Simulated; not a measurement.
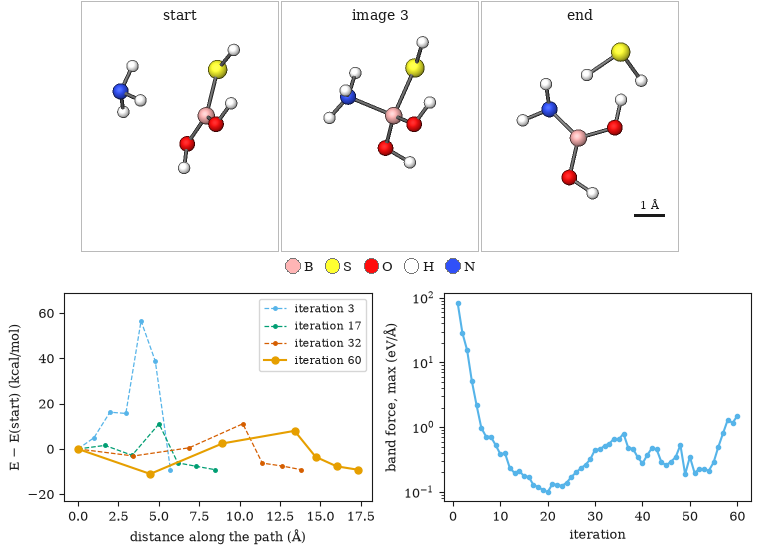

A nudged-elastic-band calculation for BNH6SO2, made up of BH₃SO₂ and NH3. Images are numbered from 0 (start) to 6 (end). The plot follows the band through its iterations. A ball-and-stick model, seen at a tilt.

All numbers below come from an electronic-structure code, RKS PBE-D4/6-31G*. Set-up: 5 movable images; climbing image; force threshold 0.03 eV/Å; iteration limit 60; starting path through a guess of the saddle point.

How did the profile develop, and is the result final?

The result isn't final. The band hadn't converged when the run stopped after 60 iterations. The largest component of the band force went from 83 to 1.5 eV/Å. The barrier read from it is provisional: over the last two iterations the highest image moved from 8.7 kcal/mol to 8.0 kcal/mol. The first iteration put the highest image at 369.1 kcal/mol. Relative to the start the highest point is image 3 at +8.0 kcal/mol and the end lies at −9.2 kcal/mol, but the profile dips to −11.0 kcal/mol at image 1 on the way, so there may be an intermediate minimum, or an end is no minimum.

Limits of the set-up: the start holds two separate molecules, 2.6 Å apart at their closest, whose relative position is a soft coordinate.

A run of the PBE-D4/6-31G* path search behind this (11 atoms in its input) lasted 4.2 min of wall time on 2 threads of Intel Xeon 6975P-C (Granite Rapids), with a peak memory of 0.16 GiB. The command was `dft run input.yaml --threads 2 --pin off --max-ram 3072MiB --backend cpu --events-out ev --progress --plain --runs-dir out`. The host was shared with other jobs. The program was a development build.
